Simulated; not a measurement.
# Amorphous 92HfO₂–8Al₂O₃ (mol %): pair distribution functions

Amorphous 92HfO₂–8Al₂O₃ (mol %) at 8.47 g/cm³. 76 atoms were held at 5000 K as a melt, then quenched to 300 K at 50 K/ps, with the pair potential of Pedone and co-workers (2006); then Hf took the place of Zr. After that cell and atoms were relaxed with PBE, which took the density from 7.90 to 8.47 g/cm³. g(r) compares the number of pairs at each distance with that of a uniform spread of atoms, here smoothed by 0.09 Å. Other pairs aren't drawn.

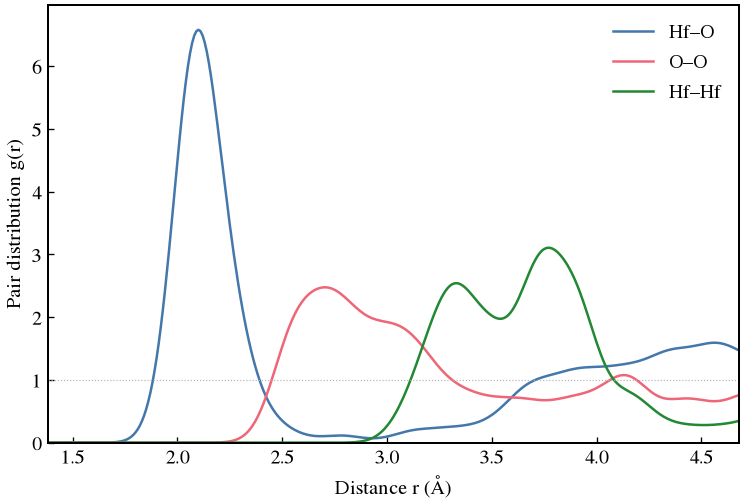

The Hf–O bonds average 2.16 Å, with a spread of 0.14 Å. Any cutoff between 2.83 and 3.02 Å counts the same neighbours: 6.55 for each Hf atom on average. The curves end at 4.7 Å, half the width of the periodic box.

Values given without a source come from calculations.

Measured cost: 4 min on 4 threads of Intel Xeon 6975P-C (Granite Rapids), shared host (cell relaxation, PBE, Hf11Al2O25, 76 atoms, k-mesh 1×1×1, cutoff 420 eV).
